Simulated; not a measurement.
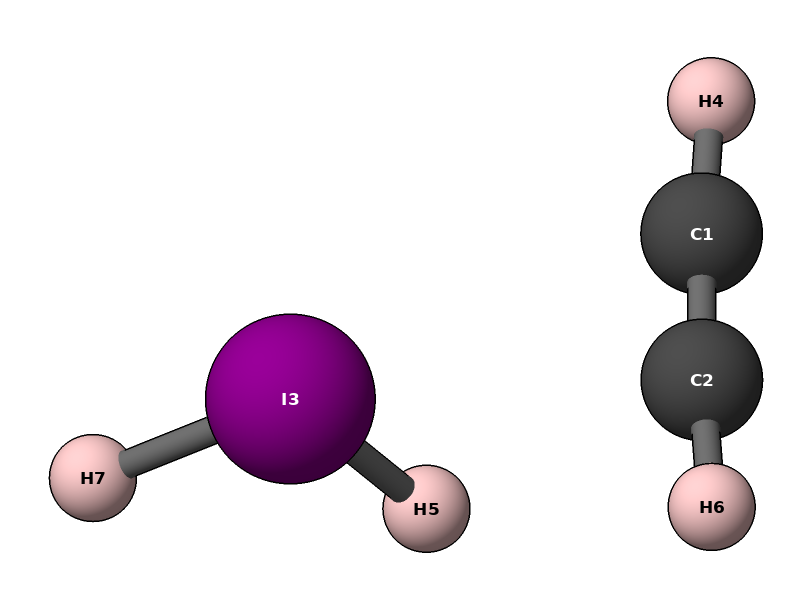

The questions are on Mulliken charges. The species has charge +1 and is a spin singlet. The geometry was computed by an optimisation with PBE0-D4/def2-TZVP. No frequency run is at hand to confirm it as a minimum. Method: RKS PBE0-D4/def2-TZVP, core potentials on I.

Which atom carries the highest charge (most positive or least negative)?

Answer. I3 (0.41 e).

And the lowest?

Answer. C1, C2 (−0.17 e).

Give the Mulliken charges atom by atom.

| atom | value (e) |
| --- | --- |
| C1 | −0.17 |
| C2 | −0.17 |
| I3 | 0.41 |
| H4 | 0.24 |
| H5 | 0.25 |
| H6 | 0.24 |
| H7 | 0.21 |

Mulliken values depend strongly on the basis set and can even reverse the polarity of a bond.

The PBE0-D4/def2-TZVP run behind this (7 atoms in its input) needed 14 s (wall time) on 2 threads of Arm Neoverse V2. The host was shared, and the program was a development build.
